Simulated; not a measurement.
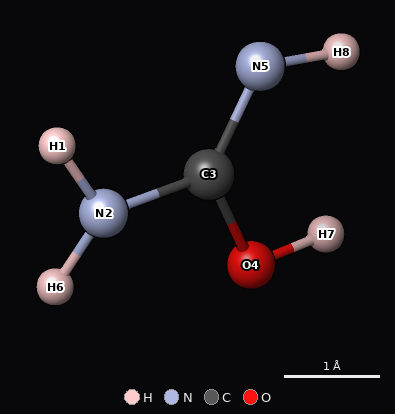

Starting structure of CH₄N₂O. Style: ball-and-stick. Shown at a tilt.

It is one of the separated reactants of a reaction.

Theory: RKS PBE0-D4/def2-TZVP.

Input file:
```yaml
crystal:
  periodic: [false, false, false]
  atoms:
    - {symbol: H, position_ang: [-0.369048, -1.380820, -0.070122]}
    - {symbol: N, position_ang: [-0.411593, -0.770595, -0.879244]}
    - {symbol: C, position_ang: [-0.107323, 0.522979, -0.658398]}
    - {symbol: O, position_ang: [-0.407207, 1.283091, -1.736788]}
    - {symbol: N, position_ang: [0.418971, 0.924088, 0.436209]}
    - {symbol: H, position_ang: [-1.035083, -0.985510, -1.634723]}
    - {symbol: H, position_ang: [-0.184279, 2.197996, -1.544587]}
    - {symbol: H, position_ang: [0.634410, 1.912429, 0.444560]}
basis:
  gaussian: {orbitals: def2-TZVP}
hamiltonian: {xc: pbe0, dispersion: d4}
relax: {f_tol: 0.005, max_steps: 200}
```

Command:
```bash
dft run in.yaml --threads 4 --pin off --events-out ev --progress --plain --max-ram 9574MiB
```

Q: What does the optimiser find from here?

A: H6 moves most after the best rigid fit: 0.043 Å. By element the largest moves are H 0.043 Å, N 0.041 Å, C 0.018 Å, O 0.014 Å. Among the contacts that change: N2–C3 1.347 → 1.362 Å, C3–N5 1.279 → 1.268 Å, H1–N2 1.014 → 1.004 Å, C3–O4 1.353 → 1.359 Å. Bond angles that change, for instance: H1–N2–H6 119.9° → 117.0°. The energy falls by 1.72 kJ/mol in 7 geometry steps. The largest force component goes from 0.88 to 0.003 eV/Å. Cost: 15 s on 4 threads of Oxide Virtual Turin-like, on a shared host.

Final geometry:

```xyz
8

H    -0.3762   -1.3722   -0.0868
N    -0.3757   -0.7799   -0.8977
C    -0.0929    0.5298   -0.6510
O    -0.3980    1.2760   -1.7448
N     0.4096    0.9195    0.4463
H    -1.0625   -0.9742   -1.6043
H    -0.1925    2.1950   -1.5540
H     0.6271    1.9097    0.4492
```
